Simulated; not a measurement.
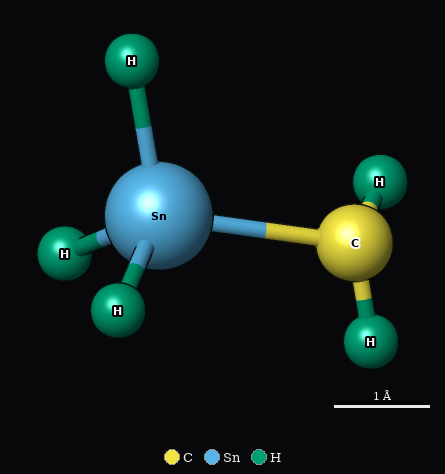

Figure 1. The starting structure (ball-and-stick view, seen at a tilt). Sticks mark near contacts. Bond lengths as drawn: C–H 1.09 Å, C–Sn 2.14 Å and H–Sn 1.71 Å.

# Geometry relaxation of CH5Sn

The run: geometry relaxation of CH5Sn, multiplicity 2. Method and program: wB97X-V/def2-SVP, UKS, core potentials def2-SVP.

Figures and captions count atoms from 1; the log counts them from 0 in places.

## The input
```yaml
crystal:
  periodic: [false, false, false]
  atoms:
    - {symbol: C, position_ang: [1.094500, 0.367400, -0.110600]}
    - {symbol: Sn, position_ang: [-0.919400, -0.329100, 0.082100]}
    - {symbol: H, position_ang: [1.300500, 0.627700, -1.148800]}
    - {symbol: H, position_ang: [1.789300, -0.411200, 0.204000]}
    - {symbol: H, position_ang: [-2.012000, 0.886800, -0.417500]}
    - {symbol: H, position_ang: [-1.156700, -1.716400, -0.887800]}
    - {symbol: H, position_ang: [-1.248700, -0.731500, 1.710400]}
basis:
  gaussian:
    orbitals: def2-SVP
magnetization:
  spin_polarized: true
  initial_magnetization: 1
hamiltonian:
  xc: {name: wB97X-V}
relax: {}
```

Run as:
```bash
dft run molecule.yaml --threads 1 --pin off --max-ram 3480MiB --events-out events.jsonl --progress --plain --runs-dir runs
```

## The program's output
```
The last accepted step is kept in runs//last_step.txt (removed where the run ends without a failure and the disk answers)
Functional definition: wB97X-V
  name "wB97X-V"
  parameter omega = 0.3/bohr
  parameter cx = 0.167
  parameter cx1 = 0.603
  parameter cx2 = 1.194
  parameter css0 = 0.556
  parameter css1 = -0.257
  parameter cos0 = 1.219
  parameter cos1 = -1.850
  parameter b = 6.0
  parameter c = 0.01
  exchange = spin_sum(e_x_unif_sr(omega)*poly(b97_u_x, 1 - cx, cx1, cx2)) + cx*exact_x_sr(omega) + exact_x_lr(omega)
  correlation = spin_sum(e_c_pw_same_spin*poly(b97_u_same, css0, css1))
      + integral(e_c_pw_opposite_spin*poly(b97_u_opposite, cos0, cos1)) + vv10(b, c)
805 factors; integrals over basis functions are off by at most 3.5e-4 eV
251 factors; integrals over basis functions are off by at most 4.5e-7 eV
mean field evaluation 1: about -6943.6863 eV, gradient 1.5e1 eV
mean field evaluation 2: about -6944.4775 eV, gradient 1.1e1 eV
mean field evaluation 4: about -6945.1605 eV, gradient 3.1e-1 eV
mean field evaluation 8: about -6945.1730 eV, gradient 3.0e-2 eV
mean field evaluation 16: about -6945.1730 eV, gradient 8.7e-5 eV
mean field -6945.17301091 eV, -255.2304005434 hartree, gradient 8.7e-5 eV, S^2 0.753592; 0 other end points of the search recorded, 0 dependent functions left out
the calculation of the forces begins
reference -6945.17300916 eV, -255.2304004794 hartree; 17, 16 occupied and 48, 49 virtual orbitals, 805 factors
relax step   1: F+E_penalty+E_count = -6945.17301091 eV  Δ(F+E_penalty+E_count) = +0.000e0 eV  max|allowed force component| = 1.207e0 eV/Å  Δτ_max = 0.0000 Å  (28 SCF iters, accepted)
these checks for a lower state are left out or cut short: starts, cluster_reference, orbital_swaps, neighbouring_geometries, increment
805 factors; integrals over basis functions are off by at most 3.6e-4 eV
251 factors; integrals over basis functions are off by at most 4.5e-7 eV
mean field -6945.34540151 eV, -255.2367357814 hartree, gradient 1.0e-5 eV, S^2 0.754425; 0 other end points of the search recorded, 0 dependent functions left out
the calculation of the forces begins
reference -6945.34539973 eV, -255.2367357160 hartree; 17, 16 occupied and 48, 49 virtual orbitals, 805 factors
relax step   2: F+E_penalty+E_count = -6945.34540151 eV  Δ(F+E_penalty+E_count) = -1.724e-1 eV  max|allowed force component| = 1.802e0 eV/Å  Δτ_max = 0.1948 Å  (32 SCF iters, accepted)
these checks for a lower state are left out or cut short: starts, cluster_reference, orbital_swaps, neighbouring_geometries, increment
805 factors; integrals over basis functions are off by at most 3.5e-4 eV
251 factors; integrals over basis functions are off by at most 4.5e-7 eV
mean field evaluation 32: about -6945.4056 eV, gradient 7.0e-6 eV
mean field -6945.40560223 eV, -255.2389481169 hartree, gradient 7.0e-6 eV, S^2 0.754278; 0 other end points of the search recorded, 0 dependent functions left out
the calculation of the forces begins
reference -6945.40560046 eV, -255.2389480519 hartree; 17, 16 occupied and 48, 49 virtual orbitals, 805 factors
relax step   3: F+E_penalty+E_count = -6945.40560223 eV  Δ(F+E_penalty+E_count) = -6.020e-2 eV  max|allowed force component| = 6.204e-1 eV/Å  Δτ_max = 0.1616 Å  (34 SCF iters, accepted)
these checks for a lower state are left out or cut short: starts, cluster_reference, orbital_swaps, neighbouring_geometries, increment
805 factors; integrals over basis functions are off by at most 3.4e-4 eV
251 factors; integrals over basis functions are off by at most 4.5e-7 eV
mean field -6945.47325448 eV, -255.2414342915 hartree, gradient 5.9e-5 eV, S^2 0.754141; 0 other end points of the search recorded, 0 dependent functions left out
the calculation of the forces begins
reference -6945.47325271 eV, -255.2414342263 hartree; 17, 16 occupied and 48, 49 virtual orbitals, 805 factors
relax step   4: F+E_penalty+E_count = -6945.47325448 eV  Δ(F+E_penalty+E_count) = -6.765e-2 eV  max|allowed force component| = 3.220e-1 eV/Å  Δτ_max = 0.1047 Å  (28 SCF iters, accepted)
these checks for a lower state are left out or cut short: starts, cluster_reference, orbital_swaps, neighbouring_geometries, increment
805 factors; integrals over basis functions are off by at most 3.5e-4 eV
251 factors; integrals over basis functions are off by at most 4.5e-7 eV
mean field -6945.47923977 eV, -255.2416542467 hartree, gradient 5.5e-5 eV, S^2 0.754170; 0 other end points of the search recorded, 0 dependent functions left out
the calculation of the forces begins
reference -6945.47923800 eV, -255.2416541815 hartree; 17, 16 occupied and 48, 49 virtual orbitals, 805 factors
relax step   5: F+E_penalty+E_count = -6945.47923977 eV  Δ(F+E_penalty+E_count) = -5.985e-3 eV  max|allowed force component| = 5.000e-2 eV/Å  Δτ_max = 0.0312 Å  (29 SCF iters, accepted)
these checks for a lower state are left out or cut short: starts, cluster_reference, orbital_swaps, neighbouring_geometries, increment
805 factors; integrals over basis functions are off by at most 3.5e-4 eV
251 factors; integrals over basis functions are off by at most 4.5e-7 eV
mean field -6945.47937130 eV, -255.2416590802 hartree, gradient 1.3e-5 eV, S^2 0.754158; 0 other end points of the search recorded, 0 dependent functions left out
the calculation of the forces begins
reference -6945.47936952 eV, -255.2416590150 hartree; 17, 16 occupied and 48, 49 virtual orbitals, 805 factors
relax step   6: F+E_penalty+E_count = -6945.47937130 eV  Δ(F+E_penalty+E_count) = -1.315e-4 eV  max|allowed force component| = 5.611e-3 eV/Å  Δτ_max = 0.0044 Å  (25 SCF iters, accepted)
805 factors; integrals over basis functions are off by at most 3.5e-4 eV
251 factors; integrals over basis functions are off by at most 4.5e-7 eV
mean field evaluation 64: about -6945.4794 eV, gradient 7.7e-5 eV
```

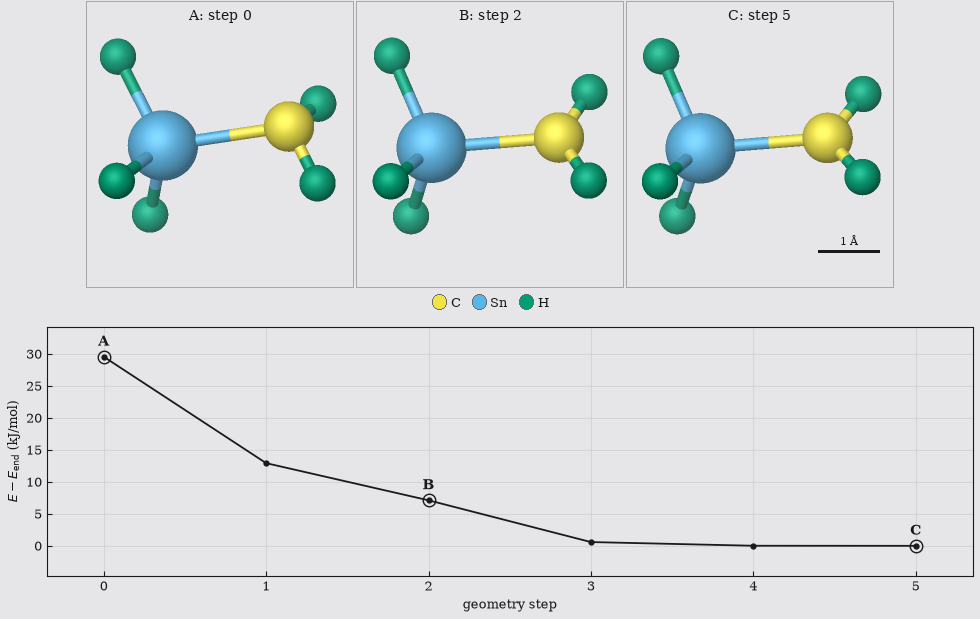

Figure 2. Frames of the relaxation (ball-and-stick view, seen at a tilt) above the curves, on which the letters mark them (the first geometry is step 0 here and step 1 in the log).

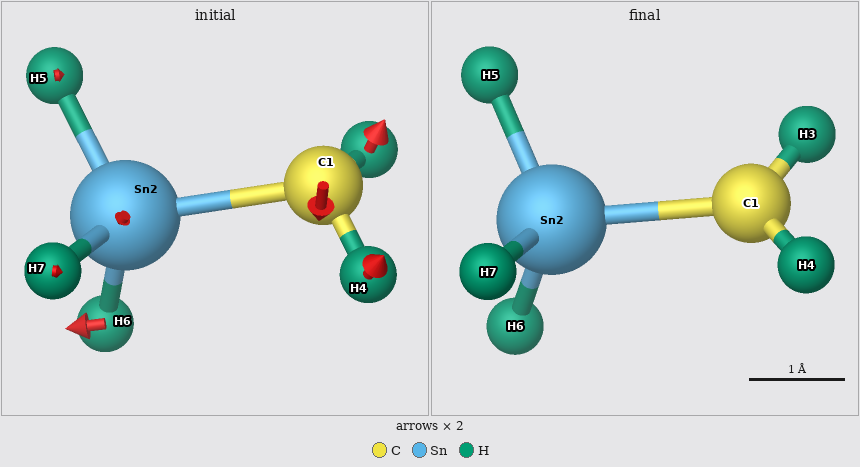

Figure 3. Before (left) and after (right) the relaxation, at one scale (ball-and-stick view, seen at a tilt). The red arrows give the displacements, magnified 2 times. C1 moves most after the best rigid fit: 0.28 Å. Largest moves by element: C 0.28 Å, H 0.22 Å, Sn 0.08 Å. Among the contacts that change: C1–Sn2 2.140 → 2.116 Å, C1–H3 1.090 → 1.097 Å. Among the angles that change: Sn2–C1–H3 110.0° → 122.4°, H3–C1–H4 109.0° → 115.2°. Over 5 geometry steps the energy falls by 29.6 kJ/mol. The largest force component goes from 1.2 to 0.0056 eV/Å. (Atoms are counted from 1 in the order of the input.)

```
mean field -6945.47937130 eV, -255.2416590802 hartree, gradient 1.3e-5 eV, S^2 0.754158; 1 other end points of the search recorded, 0 dependent functions left out
the calculation of the forces begins
reference -6945.47936952 eV, -255.2416590150 hartree; 17, 16 occupied and 48, 49 virtual orbitals, 805 factors
Total energy: -6945.47936952 eV, -255.2416590150 hartree
Atom 0 at     1.066347     0.139047    -0.275886 Å, force     0.001578     0.000781    -0.000015 eV/Å
Atom 1 at    -0.956576    -0.390240     0.048585 Å, force     0.002107     0.001307     0.000216 eV/Å
Atom 2 at     1.373918     0.818132    -1.080198 Å, force     0.002928     0.003680    -0.004543 eV/Å
Atom 3 at     1.884126    -0.265905     0.332332 Å, force     0.005611    -0.001957     0.002831 eV/Å
Atom 4 at    -1.963834     0.901738    -0.436452 Å, force    -0.005355     0.002585    -0.001093 eV/Å
Atom 5 at    -1.362515    -1.780968    -0.863062 Å, force    -0.003613    -0.004532    -0.002150 eV/Å
Atom 6 at    -1.193966    -0.728104     1.706480 Å, force    -0.003256    -0.001864     0.004754 eV/Å
Dipole moment:     0.090762     0.021799    -0.016083 e Å
```

## Trajectory as extended XYZ (Å, eV, eV/Å), 6 frames, from step=1 to step=6
```
7
Properties=species:S:1:pos:R:3:forces:R:3 step=1 energy=-6945.17301
C     1.0945    0.3674   -0.1106   -0.8642  -1.2065  -0.6167
Sn   -0.9194   -0.3291    0.0821   -0.1525   0.4566   0.4049
H     1.3005    0.6277   -1.1488    0.3403   0.6997  -0.2179
H     1.7893   -0.4112    0.2040    0.6070   0.1340   0.5181
H    -2.0120    0.8868   -0.4175   -0.0177  -0.0153  -0.0276
H    -1.1567   -1.7164   -0.8878    0.0962  -0.0327  -0.0595
H    -1.2487   -0.7315    1.7104   -0.0091  -0.0356  -0.0013
7
Properties=species:S:1:pos:R:3:forces:R:3 step=2 energy=-6945.34540
C     1.0225    0.2122   -0.2038    1.8023  -0.1408  -0.7594
Sn   -0.9965   -0.3250    0.1131    0.2636  -0.1834  -0.2361
H     1.3901    0.7151   -1.1559   -0.6642  -0.3063   0.9868
H     1.8964   -0.3611    0.2457   -1.0768   0.5706  -0.1549
H    -2.0419    0.9042   -0.4213   -0.0602   0.0602   0.0211
H    -1.1559   -1.7127   -0.8852   -0.2247  -0.0189   0.0667
H    -1.2671   -0.7390    1.7393   -0.0400   0.0186   0.0759
7
Properties=species:S:1:pos:R:3:forces:R:3 step=3 energy=-6945.40560
C     1.0883    0.1484   -0.2766   -0.6204  -0.1407   0.1161
Sn   -0.9406   -0.3761    0.0537    0.0045  -0.0232  -0.0194
H     1.2961    0.8270   -1.1246    0.5357  -0.2842   0.4320
H     1.8397   -0.3279    0.3801    0.1812   0.4689  -0.5492
H    -1.9508    0.9137   -0.4382   -0.0123  -0.0296   0.0137
H    -1.3067   -1.7698   -0.8746   -0.0634   0.0101   0.0306
H    -1.1786   -0.7217    1.7120   -0.0254  -0.0013  -0.0237
7
Properties=species:S:1:pos:R:3:forces:R:3 step=4 energy=-6945.47325
C     1.0785    0.1467   -0.2744   -0.3220  -0.1138   0.0295
Sn   -0.9466   -0.3943    0.0418    0.0142   0.0172   0.0078
H     1.3865    0.8206   -1.0721    0.0503   0.1879  -0.2208
H     1.8922   -0.2541    0.3278    0.1959  -0.1216   0.1824
H    -1.9655    0.8852   -0.4325   -0.0247   0.0963  -0.0414
H    -1.3952   -1.7800   -0.8504    0.0592  -0.0524  -0.0615
H    -1.2023   -0.7304    1.6916    0.0271  -0.0136   0.1039
7
Properties=species:S:1:pos:R:3:forces:R:3 step=5 energy=-6945.47924
C     1.0698    0.1412   -0.2755   -0.0500  -0.0186   0.0037
Sn   -0.9549   -0.3902    0.0480   -0.0145   0.0007   0.0057
H     1.3755    0.8191   -1.0813    0.0124   0.0051  -0.0023
H     1.8863   -0.2661    0.3327    0.0132   0.0036  -0.0003
H    -1.9664    0.9014   -0.4366    0.0174  -0.0153   0.0053
H    -1.3667   -1.7825   -0.8627    0.0139   0.0192   0.0096
H    -1.1963   -0.7291    1.7072    0.0076   0.0054  -0.0218
7
Properties=species:S:1:pos:R:3:forces:R:3 step=6 energy=-6945.47937
C     1.0663    0.1390   -0.2759    0.0016   0.0008   0.0000
Sn   -0.9566   -0.3902    0.0486    0.0021   0.0013   0.0002
H     1.3739    0.8181   -1.0802    0.0029   0.0037  -0.0045
H     1.8841   -0.2659    0.3323    0.0056  -0.0020   0.0028
H    -1.9638    0.9017   -0.4365   -0.0054   0.0026  -0.0011
H    -1.3625   -1.7810   -0.8631   -0.0036  -0.0045  -0.0022
H    -1.1940   -0.7281    1.7065   -0.0033  -0.0019   0.0048
```

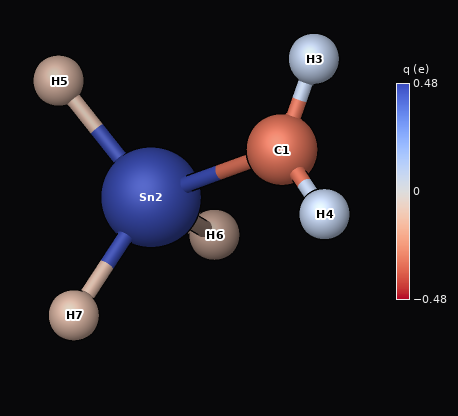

Figure 4. Mulliken charges, as the colour of each atom (ball-and-stick view, seen at a tilt; atoms are numbered from 1 in the order of the input). By element: C −0.31, Sn +0.46 and H −0.10 to +0.08 e.

## Summary

| quantity | value |
| --- | --- |
| outcome | converged |
| total energy | −255.241659 hartree |
| basis functions | 65 |
| largest force | 0.007 eV/Å |
| ⟨S²⟩ | 0.754 |
| SCF solution under orbital rotations | stable |
| dipole moment | 0.45 D |
| hardware | 1 thread of Arm Neoverse N1, 24 GiB of memory available, shared host |
| wall time | 2 min |
| peak memory | 0.26 GiB |
